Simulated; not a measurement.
# Geometry relaxation of Co$_{3}$W (part 1 of 2)

System: Co$_{3}$W (Pmmm, 4 atoms in the cell).
Method: DFT PBE, scalar-relativistic, plane waves, PAW, spin-polarised.

The structure was made by a generator, so it may or may not be a known phase. Figures and captions count atoms from 1; the log counts them from 0 in places.

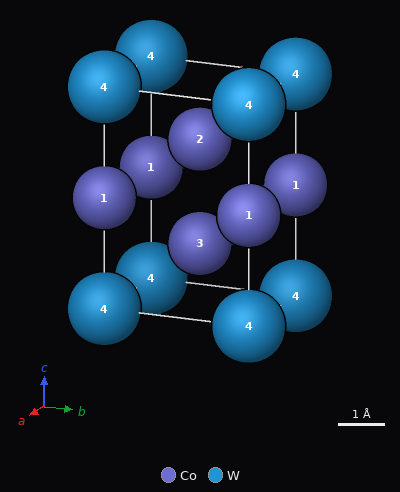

**Figure 1.** The starting structure (spheres-only view of the cell of the calculation, seen at an oblique angle; atoms are numbered from 1 in the order of the input).

### Input
```yaml
crystal:
  lattice:
    - [2.6031332013, 0.0, 0.0]
    - [0.0, 3.4790016752, 0.0]
    - [0.0, 0.0, 5.1099202328]
  atoms:
    - { symbol: Co, position: [0.0, 0.0, 0.5], spin: 1.62 }
    - { symbol: Co, position: [0.5, 0.5, 0.7351922999], spin: 0.62 }
    - { symbol: Co, position: [0.5, 0.5, 0.2648077001], spin: 0.62 }
    - { symbol: W, position: [0.0, 0.0, 0.0] }
basis:
  ecutwfc: 420
kpoints:
  mp_grid: { grid: [18, 14, 10] }
hamiltonian:
  xc: pbe
scf:
  occupations: { method: gaussian, width: 0.1 }
output:
  forces: true
  stress: true
  eigenvalues: true
  populations: true
  write_density: true
  write_potential: true
  elf: true
  volumetric_format: npy
magnetization:
  spin_polarized: true
relax:
  adjacent_minimum: "off"
  f_tol: 0.01
  max_steps: 30
  cell: { stress_tol: 0.1, fix: [volume] }
```

Command:
```bash
dft run input.yaml --threads 4 --pin off --max-ram 8192MiB --backend cpu --events-out ev --progress --plain --runs-dir out
```

### Output
```
Engine: dft, x86_64-unknown-linux-gnu
Pseudopotentials: kind: paw
Pseudopotential: Co, paw, valence charge 17, recommended cutoff 420 eV (normal), Co.paw
Pseudopotential: W, paw, valence charge 14, recommended cutoff 420 eV (normal), W.paw
Functional definition: PBE
  parameter kappa = 0.804
  parameter beta = 0.06672455060314922
  exchange = pbe_x(kappa = kappa, mu = beta*pi^2/3)
  correlation = pbe_c(beta = beta)
Crystal: 4 atoms, lattice volume = 46.277 Å³
Basis set: ecut = 420 eV, 919 PW (Γ), exchange–correlation on 36×48×72 points (8 copies of the dense FFT grid, shifted against one another)
Bands: 41, of which v1, the nominal top of the filled ones, is band 33 counted from 1 (32 counted from 0)
Symmetry: 8 space group operations
Space group: Pmmm (ITA 47), of the structure as read, at distance tolerance 3.6e-5 Å
Magnetic group: BNS 47.249 (UNI 347), of the structure as read, at distance tolerance 3.6e-5 Å
k-points: 480 of 2520
Non-local potential: Co, projectors of the file, l = 0: 3, l = 1: 2, l = 2: 3, l = 3: 1
Non-local potential: W, projectors of the file, l = 0: 3, l = 1: 2, l = 2: 2, l = 3: 1
PAW form: soft (Blöchl's): semilocal exchange-correlation on the pseudo side does not see the compensation charge
PAW one-centre angular grid: Co, 590 points (default); XC on 64 Gauss nodes
PAW one-centre angular grid: W, 590 points (default); XC on 64 Gauss nodes
Initial density: superposition of atomic densities (chi_scale 0.1, normalization cell)
Starting moments: Σ|m| = 2.86 μB on 3 of 4 sites
Initial wavefunctions: pseudopotential atomic-orbital guess
Functional: x = pbe(κ = 0.804, μ = 0.2195149727645171), c = pbe(β = 0.06672455060314922)
SCF iter   1: F=—  HF=-25761.963656 eV  |F-HF|=—  |Δ(HF+E_count)|=         —  Δρ=7.39e-2 (↑5.68e-2 ↓7.39e-2)  dr2=4.49e0  dr2_m=1.09e-1  M=2.540 μB ∫|m|=2.847 μB  β_m=0.30  ethr=3.10e-3  ⟨swp⟩=5.5  Hψ=123961  notcnv=0  defer=50
Mixer restart at iter 1: flushing history
preconditioner: auto → Kerker (q_TF=auto, 2.887 Å⁻¹)  [metal: Δε(μ)=0.002 eV  Ē_g=6.085 eV  σ=0.100 eV  W_gap=0.01  n_scr=16 (ndim 8)  ℏωp=31.4 eV  f_vac=0.000  D(μ)=3.85/eV (n_scr^D=44)]
spin=Collinear: Kerker preconditioning applied to the charge; magnetization (m = ρ↑ − ρ↓) channel mixes plain (no charge-response kernel on spin).
SCF iter   2: F=—  HF=-25760.236151 eV  |F-HF|=—  |Δ(HF+E_count)|=    1.73e0  Δρ=2.58e-2 (↑2.27e-2 ↓2.58e-2)  dr2=8.89e-1  dr2_m=7.37e-2  M=2.521 μB ∫|m|=2.887 μB  β_m=0.33  ethr=3.10e-3  ⟨swp⟩=2.0  Hψ=65915  notcnv=0  defer=1574
SCF iter   3: F=—  HF=-25761.268398 eV  |F-HF|=—  |Δ(HF+E_count)|=    1.03e0  Δρ=2.13e-2 (↑2.13e-2 ↓1.86e-2)  dr2=8.63e-1  dr2_m=3.20e-2  M=2.473 μB ∫|m|=2.880 μB  β_m=0.66  ethr=1.37e-3  ⟨swp⟩=2.1  Hψ=45596  notcnv=0  defer=1574
SCF iter   4: F=—  HF=-25762.976152 eV  |F-HF|=—  |Δ(HF+E_count)|=    1.71e0  Δρ=1.88e-2 (↑1.70e-2 ↓1.88e-2)  dr2=6.85e-1  dr2_m=2.87e-3  M=2.333 μB ∫|m|=2.833 μB  β_m=0.75  ethr=1.33e-3  ⟨swp⟩=2.8  Hψ=66940  notcnv=0  defer=1577
SCF iter   5: F=—  HF=-25763.006822 eV  |F-HF|=—  |Δ(HF+E_count)|=   3.07e-2  Δρ=8.51e-3 (↑8.51e-3 ↓8.17e-3)  dr2=6.93e-2  dr2_m=6.37e-4  M=2.276 μB ∫|m|=2.774 μB  β_m=0.65  ethr=1.05e-3  ⟨swp⟩=2.2  Hψ=57978  notcnv=0  defer=1633
SCF iter   6: F=—  HF=-25763.005456 eV  |F-HF|=—  |Δ(HF+E_count)|=         —  Δρ=5.38e-3 (↑5.38e-3 ↓1.78e-3)  dr2=7.57e-3  dr2_m=2.31e-3  M=2.254 μB ∫|m|=2.743 μB  β_m=0.65  ethr=1.07e-4  ⟨swp⟩=2.0  Hψ=59344  notcnv=0  defer=1635
Mixer restart at iter 6: flushing history
SCF iter   7: F=—  HF=-25763.005102 eV  |F-HF|=—  |Δ(HF+E_count)|=   3.54e-4  Δρ=2.70e-3 (↑1.04e-3 ↓2.70e-3)  dr2=3.78e-3  dr2_m=8.62e-4  M=2.242 μB ∫|m|=2.729 μB  β_m=0.69  ethr=1.16e-5  ⟨swp⟩=2.0  Hψ=71596  notcnv=0  defer=1635
SCF iter   8: F=—  HF=-25763.005127 eV  |F-HF|=—  |Δ(HF+E_count)|=   2.49e-5  Δρ=2.39e-3 (↑2.39e-3 ↓1.41e-3)  dr2=3.19e-3  dr2_m=1.25e-4  M=2.245 μB ∫|m|=2.729 μB  β_m=0.63  ethr=5.82e-6  ⟨swp⟩=2.0  Hψ=73545  notcnv=0  defer=1635
SCF iter   9: F=—  HF=-25763.004509 eV  |F-HF|=—  |Δ(HF+E_count)|=   6.17e-4  Δρ=2.80e-4 (↑1.34e-4 ↓2.80e-4)  dr2=4.75e-5  dr2_m=9.65e-6  M=2.239 μB ∫|m|=2.721 μB  β_m=0.81  ethr=4.91e-6  ⟨swp⟩=2.0  Hψ=71902  notcnv=0  defer=1633
SCF iter  10: F=—  HF=-25763.004541 eV  |F-HF|=—  |Δ(HF+E_count)|=   3.17e-5  Δρ=3.60e-4 (↑2.28e-4 ↓3.60e-4)  dr2=1.11e-4  dr2_m=2.58e-6  M=2.240 μB ∫|m|=2.721 μB  β_m=0.81  ethr=7.31e-8  ⟨swp⟩=2.0  Hψ=70392  notcnv=0  defer=1633
SCF iter  11: F=—  HF=-25763.004531 eV  |F-HF|=—  |Δ(HF+E_count)|=   9.86e-6  Δρ=3.25e-4 (↑3.25e-4 ↓1.83e-4)  dr2=5.80e-5  dr2_m=2.41e-6  M=2.239 μB ∫|m|=2.720 μB  β_m=0.72  ethr=7.31e-8  ⟨swp⟩=2.0  Hψ=70527  notcnv=0  defer=1633
SCF iter  12: F=—  HF=-25763.004533 eV  |F-HF|=—  |Δ(HF+E_count)|=   1.84e-6  Δρ=1.78e-4 (↑1.78e-4 ↓9.61e-5)  dr2=1.78e-5  dr2_m=8.01e-7  M=2.239 μB ∫|m|=2.720 μB  β_m=0.86  ethr=7.31e-8  ⟨swp⟩=2.1  Hψ=48989  notcnv=0  defer=1633
SCF iter  13: F=—  HF=-25763.004532 eV  |F-HF|=—  |Δ(HF+E_count)|=   7.78e-7  Δρ=5.56e-5 (↑5.56e-5 ↓3.96e-5)  dr2=2.16e-6  dr2_m=1.28e-7  M=2.239 μB ∫|m|=2.719 μB  β_m=0.93  ethr=2.74e-8  ⟨swp⟩=2.0  Hψ=50525  notcnv=0  defer=1633
SCF iter  14: F=—  HF=-25763.004532 eV  |F-HF|=—  |Δ(HF+E_count)|=   1.35e-7  Δρ=1.03e-5 (↑1.03e-5 ↓4.83e-6)  dr2=7.01e-8  dr2_m=3.38e-9  M=2.239 μB ∫|m|=2.719 μB  β_m=0.87  ethr=3.33e-9  ⟨swp⟩=2.2  Hψ=53242  notcnv=0  defer=1633
SCF iter  15: F=—  HF=-25763.004532 eV  |F-HF|=—  |Δ(HF+E_count)|=   3.25e-9  Δρ=6.29e-6 (↑1.36e-6 ↓6.29e-6)  dr2=1.95e-8  dr2_m=3.24e-9  M=2.239 μB ∫|m|=2.719 μB  β_m=0.93  ethr=1.08e-10  ⟨swp⟩=2.1  Hψ=67560  notcnv=0  defer=1633
SCF iter  16: F=-25763.004532 eV  HF=-25763.004532 eV  |F-HF|=6.29e-8  |Δ(HF+E_count)|=   4.75e-9  Δρ=9.30e-6 (↑4.15e-6 ↓9.30e-6)  dr2=7.10e-8  dr2_m=4.09e-9  M=2.239 μB ∫|m|=2.719 μB  ethr=2.99e-11  ⟨swp⟩=11.9  Hψ=228421  notcnv=0
SCF 1 converged in 16 iterations: F = -25763.004532 eV  dr2 = 7.10e-8
  greatest PAW one-centre occupation: 1.001 electrons in one spin orbital (limit 2), on the Co atom at site 0 (counted from 0), in its partial waves of l = 1
relax step   1: F+E_penalty+E_count = -25763.00453181 eV  Δ(F+E_penalty+E_count) = +0.000e0 eV  max|allowed force component| = 7.106e-2 eV/Å  Δτ_max = 0.0000 Å  P = +8.203 GPa  Ω = 46.277 Å³  fix = [volume]  reactions: volume +8.203 GPa  (16 SCF iters, dr2 threshold 1.00e-7 eV, accepted)
Initial density: handed on by an earlier stage of this run
Starting moments: Σ|m| = 2.86 μB on 3 of 4 sites; this step starts from the density that it was given
Initial wavefunctions: those handed on with the density
iter 1 solved again at ethr=1.90e-7 eV; its pass at ethr=3.10e-3 eV (dr2=1.23e-4 eV) is discarded
SCF iter   1: F=—  HF=-25763.004799 eV  |F-HF|=—  |Δ(HF+E_count)|=         —  Δρ=2.97e-4 (↑2.09e-4 ↓2.97e-4)  dr2=1.15e-4  dr2_m=1.61e-5  M=2.236 μB ∫|m|=2.716 μB  β_m=0.65  ethr=1.90e-7  ⟨swp⟩=2.2  Hψ=159183  notcnv=0
preconditioner: auto → none  [metal: Δε(μ)=0.001 eV  Ē_g=6.025 eV  σ=0.100 eV  W_gap=0.00  n_scr=4 (ndim 8)  ℏωp=31.4 eV  f_vac=0.000  D(μ)=4.00/eV (n_scr^D=52)]
SCF iter   2: F=—  HF=-25763.004838 eV  |F-HF|=—  |Δ(HF+E_count)|=   3.94e-5  Δρ=2.88e-4 (↑2.88e-4 ↓2.55e-4)  dr2=4.15e-4  dr2_m=4.67e-6  M=2.236 μB ∫|m|=2.717 μB  β_m=0.26  ethr=1.77e-7  ⟨swp⟩=2.0  Hψ=56079  notcnv=0  recentre
SCF iter   3: F=—  HF=-25763.004777 eV  |F-HF|=—  |Δ(HF+E_count)|=   6.16e-5  Δρ=1.75e-4 (↑1.10e-4 ↓1.75e-4)  dr2=8.12e-6  dr2_m=6.80e-6  M=2.236 μB ∫|m|=2.716 μB  β_m=0.37  ethr=1.77e-7  ⟨swp⟩=2.0  Hψ=55091  notcnv=0
SCF iter   4: F=—  HF=-25763.004777 eV  |F-HF|=—  |Δ(HF+E_count)|=   1.17e-7  Δρ=6.80e-5 (↑6.80e-5 ↓5.58e-5)  dr2=3.86e-7  dr2_m=1.42e-6  M=2.235 μB ∫|m|=2.715 μB  β_m=0.41  ethr=1.25e-8  ⟨swp⟩=2.0  Hψ=58502  notcnv=0
SCF iter   5: F=—  HF=-25763.004777 eV  |F-HF|=—  |Δ(HF+E_count)|=   2.10e-7  Δρ=3.23e-5 (↑2.36e-5 ↓3.23e-5)  dr2=3.32e-7  dr2_m=2.38e-7  M=2.235 μB ∫|m|=2.715 μB  β_m=0.48  ethr=5.94e-10  ⟨swp⟩=2.0  Hψ=70444  notcnv=0
SCF iter   6: F=—  HF=-25763.004777 eV  |F-HF|=—  |Δ(HF+E_count)|=   2.45e-7  Δρ=1.91e-5 (↑1.91e-5 ↓1.63e-5)  dr2=7.76e-8  dr2_m=8.87e-8  M=2.235 μB ∫|m|=2.715 μB  β_m=0.51  ethr=5.11e-10  ⟨swp⟩=2.0  Hψ=70029  notcnv=0
SCF iter   7: F=—  HF=-25763.004777 eV  |F-HF|=—  |Δ(HF+E_count)|=   8.00e-9  Δρ=1.19e-5 (↑1.11e-5 ↓1.19e-5)  dr2=5.47e-8  dr2_m=4.04e-8  M=2.235 μB ∫|m|=2.715 μB  β_m=0.56  ethr=1.19e-10  ⟨swp⟩=2.0  Hψ=70292  notcnv=0
SCF iter   8: F=—  HF=-25763.004777 eV  |F-HF|=—  |Δ(HF+E_count)|=   5.26e-8  Δρ=7.11e-6 (↑7.11e-6 ↓5.09e-6)  dr2=6.36e-9  dr2_m=1.31e-8  M=2.235 μB ∫|m|=2.714 μB  β_m=0.68  ethr=8.41e-11  ⟨swp⟩=2.0  Hψ=70553  notcnv=0
SCF iter   9: F=-25763.004777 eV  HF=-25763.004777 eV  |F-HF|=6.29e-8  |Δ(HF+E_count)|=   9.51e-9  Δρ=1.09e-5 (↑2.95e-6 ↓1.09e-5)  dr2=7.16e-8  dr2_m=1.02e-8  M=2.234 μB ∫|m|=2.714 μB  ethr=9.79e-12  ⟨swp⟩=5.4  Hψ=219792  notcnv=0
SCF 2 converged in 9 iterations: F = -25763.004777 eV  dr2 = 7.16e-8
relax step   2: F+E_penalty+E_count = -25763.00477721 eV  Δ(F+E_penalty+E_count) = -2.454e-4 eV  max|allowed force component| = 3.622e-2 eV/Å  Δτ_max = 0.0020 Å  P = +8.165 GPa  Ω = 46.277 Å³  energy of the carried Pulay correction = +4.678e-16 eV  fix = [volume]  reactions: volume +8.165 GPa  (9 SCF iters, dr2 threshold 3.16e-7 eV, accepted)
iter 1 solved again at ethr=1.99e-7 eV; its pass at ethr=3.10e-3 eV (dr2=1.30e-4 eV) is discarded
SCF iter   1: F=—  HF=-25763.004879 eV  |F-HF|=—  |Δ(HF+E_count)|=         —  Δρ=2.81e-4 (↑2.09e-4 ↓2.81e-4)  dr2=1.22e-4  dr2_m=1.42e-5  M=2.232 μB ∫|m|=2.712 μB  β_m=0.65  ethr=1.99e-7  ⟨swp⟩=2.4  Hψ=149274  notcnv=0
preconditioner: auto → none  [metal: Δε(μ)=0.001 eV  Ē_g=6.024 eV  σ=0.100 eV  W_gap=0.01  n_scr=4 (ndim 8)  ℏωp=31.4 eV  f_vac=0.000  D(μ)=4.00/eV (n_scr^D=52)]
SCF iter   2: F=—  HF=-25763.004924 eV  |F-HF|=—  |Δ(HF+E_count)|=   4.44e-5  Δρ=2.81e-4 (↑2.81e-4 ↓2.64e-4)  dr2=4.46e-4  dr2_m=3.49e-6  M=2.233 μB ∫|m|=2.712 μB  β_m=0.26  ethr=1.88e-7  ⟨swp⟩=2.1  Hψ=57078  notcnv=0  recentre
SCF iter   3: F=—  HF=-25763.004855 eV  |F-HF|=—  |Δ(HF+E_count)|=   6.90e-5  Δρ=1.62e-4 (↑9.27e-5 ↓1.62e-4)  dr2=7.02e-6  dr2_m=5.23e-6  M=2.232 μB ∫|m|=2.712 μB  β_m=0.36  ethr=1.88e-7  ⟨swp⟩=2.0  Hψ=55054  notcnv=0
SCF iter   4: F=—  HF=-25763.004856 eV  |F-HF|=—  |Δ(HF+E_count)|=   9.66e-7  Δρ=6.08e-5 (↑5.91e-5 ↓6.08e-5)  dr2=3.55e-7  dr2_m=1.27e-6  M=2.231 μB ∫|m|=2.711 μB  β_m=0.40  ethr=1.08e-8  ⟨swp⟩=2.0  Hψ=57933  notcnv=0
SCF iter   5: F=—  HF=-25763.004856 eV  |F-HF|=—  |Δ(HF+E_count)|=   3.05e-7  Δρ=3.61e-5 (↑2.73e-5 ↓3.61e-5)  dr2=4.16e-7  dr2_m=3.11e-7  M=2.231 μB ∫|m|=2.711 μB  β_m=0.45  ethr=5.45e-10  ⟨swp⟩=2.0  Hψ=70447  notcnv=0
SCF iter   6: F=—  HF=-25763.004857 eV  |F-HF|=—  |Δ(HF+E_count)|=   4.10e-7  Δρ=2.26e-5 (↑1.95e-5 ↓2.26e-5)  dr2=9.22e-8  dr2_m=1.41e-7  M=2.231 μB ∫|m|=2.711 μB  β_m=0.52  ethr=5.45e-10  ⟨swp⟩=2.0  Hψ=68262  notcnv=0
SCF iter   7: F=—  HF=-25763.004857 eV  |F-HF|=—  |Δ(HF+E_count)|=   7.65e-8  Δρ=1.48e-5 (↑1.21e-5 ↓1.48e-5)  dr2=4.70e-8  dr2_m=6.56e-8  M=2.231 μB ∫|m|=2.711 μB  β_m=0.64  ethr=1.42e-10  ⟨swp⟩=2.0  Hψ=69013  notcnv=0
SCF iter   8: F=—  HF=-25763.004857 eV  |F-HF|=—  |Δ(HF+E_count)|=   8.57e-8  Δρ=1.33e-5 (↑4.97e-6 ↓1.33e-5)  dr2=9.54e-8  dr2_m=2.14e-8  M=2.231 μB ∫|m|=2.710 μB  β_m=0.70  ethr=7.23e-11  ⟨swp⟩=2.3  Hψ=71558  notcnv=0
SCF iter   9: F=-25763.004857 eV  HF=-25763.004857 eV  |F-HF|=1.86e-9  |Δ(HF+E_count)|=   4.38e-9  Δρ=1.95e-6 (↑1.76e-6 ↓1.95e-6)  dr2=2.28e-9  dr2_m=5.83e-10  M=2.231 μB ∫|m|=2.711 μB  ethr=7.23e-11  ⟨swp⟩=6.1  Hψ=228875  notcnv=0
SCF 3 converged in 9 iterations: F = -25763.004857 eV  dr2 = 2.28e-9
relax step   3: F+E_penalty+E_count = -25763.00485666 eV  Δ(F+E_penalty+E_count) = -7.945e-5 eV  max|allowed force component| = 1.294e-3 eV/Å  Δτ_max = 0.0021 Å  P = +8.129 GPa  Ω = 46.277 Å³  energy of the carried Pulay correction = +3.027e-15 eV  fix = [volume]  reactions: volume +8.129 GPa  (9 SCF iters, dr2 threshold 8.20e-8 eV, accepted)
Initial wavefunctions: pseudopotential atomic-orbital guess (no wavefunctions were taken with the density)
iter 1 solved again at ethr=2.35e-8 eV; its pass at ethr=3.10e-3 eV (dr2=1.53e-5 eV) is discarded
SCF iter   1: F=—  HF=-25763.004856 eV  |F-HF|=—  |Δ(HF+E_count)|=         —  Δρ=3.67e-6 (↑3.67e-6 ↓2.48e-6)  dr2=2.60e-9  dr2_m=1.71e-9  M=2.231 μB ∫|m|=2.711 μB  β_m=0.65  ethr=2.35e-8  ⟨swp⟩=4.0  Hψ=256277  notcnv=0
preconditioner: auto → none  [metal: Δε(μ)=0.001 eV  Ē_g=6.024 eV  σ=0.100 eV  W_gap=0.01  n_scr=4 (ndim 8)  ℏωp=31.4 eV  f_vac=0.000  D(μ)=4.01/eV (n_scr^D=52)]
SCF iter   2: F=—  HF=-25763.004856 eV  |F-HF|=—  |Δ(HF+E_count)|=   2.34e-7  Δρ=1.89e-6 (↑1.29e-6 ↓1.89e-6)  dr2=2.90e-9  dr2_m=1.69e-10  M=2.231 μB ∫|m|=2.711 μB  β_m=0.46  ethr=4.00e-12  ⟨swp⟩=3.1  Hψ=87771  notcnv=0
SCF iter   3: F=—  HF=-25763.004856 eV  |F-HF|=—  |Δ(HF+E_count)|=  1.02e-10  Δρ=1.75e-6 (↑1.75e-6 ↓7.12e-7)  dr2=1.07e-9  dr2_m=4.60e-10  M=2.231 μB ∫|m|=2.711 μB  β_m=0.43  ethr=4.00e-12  ⟨swp⟩=2.0  Hψ=69835  notcnv=0
SCF iter   4: F=—  HF=-25763.004856 eV  |F-HF|=—  |Δ(HF+E_count)|=  4.73e-11  Δρ=8.15e-7 (↑8.15e-7 ↓5.01e-7)  dr2=1.04e-10  dr2_m=1.55e-10  M=2.231 μB ∫|m|=2.711 μB  β_m=0.47  ethr=1.65e-12  ⟨swp⟩=2.0  Hψ=52256  notcnv=0
SCF iter   5: F=—  HF=-25763.004856 eV  |F-HF|=—  |Δ(HF+E_count)|=  3.27e-11  Δρ=5.05e-7 (↑2.68e-7 ↓5.05e-7)  dr2=2.63e-10  dr2_m=2.53e-11  M=2.231 μB ∫|m|=2.711 μB  β_m=0.44  ethr=1.00e-12  ⟨swp⟩=2.0  Hψ=51223  notcnv=0
SCF iter   6: F=—  HF=-25763.004856 eV  |F-HF|=—  |Δ(HF+E_count)|=  7.28e-12  Δρ=2.18e-7 (↑2.18e-7 ↓2.03e-7)  dr2=5.80e-12  dr2_m=1.47e-11  M=2.231 μB ∫|m|=2.711 μB  β_m=0.58  ethr=1.00e-12  ⟨swp⟩=1.9  Hψ=45134  notcnv=0
SCF iter   7: F=—  HF=-25763.004856 eV  |F-HF|=—  |Δ(HF+E_count)|=  1.46e-11  Δρ=1.32e-7 (↑1.32e-7 ↓8.34e-8)  dr2=6.75e-12  dr2_m=3.17e-12  M=2.231 μB ∫|m|=2.711 μB  β_m=0.59  ethr=1.00e-12  ⟨swp⟩=1.0  Hψ=39360  notcnv=0
SCF iter   8: F=-25763.004856 eV  HF=-25763.004856 eV  |F-HF|=5.82e-11  |Δ(HF+E_count)|=  7.28e-12  Δρ=3.02e-7 (↑7.04e-8 ↓3.02e-7)  dr2=6.11e-11  dr2_m=5.98e-12  M=2.231 μB ∫|m|=2.711 μB  ethr=1.00e-12  ⟨swp⟩=4.2  Hψ=161813  notcnv=0
SCF 4 converged in 8 iterations: F = -25763.004856 eV  dr2 = 6.11e-11
relax step   4: F+E_penalty+E_count = -25763.00485556 eV  Δ(F+E_penalty+E_count) = +1.097e-6 eV  max|allowed force component| = 1.292e-3 eV/Å  Δτ_max = 0.0000 Å  P = +8.129 GPa  Ω = 46.277 Å³  fix = [volume]  reactions: volume +8.129 GPa  stress off target by 2.10e-2 GPa on what of the cell is left free  SCF on the basis re-selected at this cell (its energy is not comparable with the rows above)  (8 SCF iters)
```

Cost: the PBE fixed-volume relaxation behind this (4 atoms in its input) took 93 s of wall time on 4 threads of Intel Xeon 6975P-C (Granite Rapids), with a peak memory of 1.6 GiB. The host was shared, and the program was a development build.
